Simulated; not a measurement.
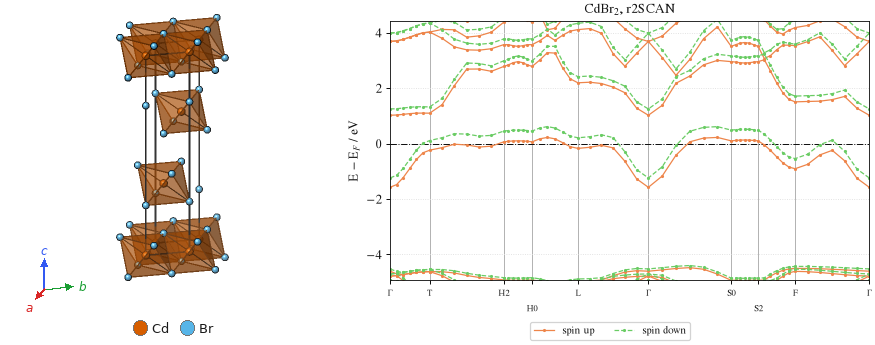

Band structure, beside the structure. Energies are counted from the Fermi level. The path runs straight from each named point to the next. The path has few k points, so lines between them are rough.

Calculation on CdBr₂, space group R-3m (No. 166), 3 atoms in the cell, cell charge −1 e.

Method: DFT with r2SCAN, PAW plane waves, spin-polarised, 6×6×6 k mesh, Fermi-Dirac smearing of 0.035 eV.

Question: Metal, semiconductor or insulator?

Answer: A metal: bands cross the Fermi level along this path.

Question: Which levels at S0 lie nearest to the Fermi level?

Answer: At S0 the nearest levels lie 4.86 eV below and 0.10 eV above the Fermi level.

The structure was built from a prototype or by substitution, so it need not be a known phase. The atoms aren't at rest in this cell (largest force 1.1 eV/Å), so the relaxed material can differ. The cell carries a charge of -1 e on a uniform background.

Time and hardware: the run behind this (3 atoms in its input) took 20 min of wall time on one thread (processor not recorded). The program was a development build.
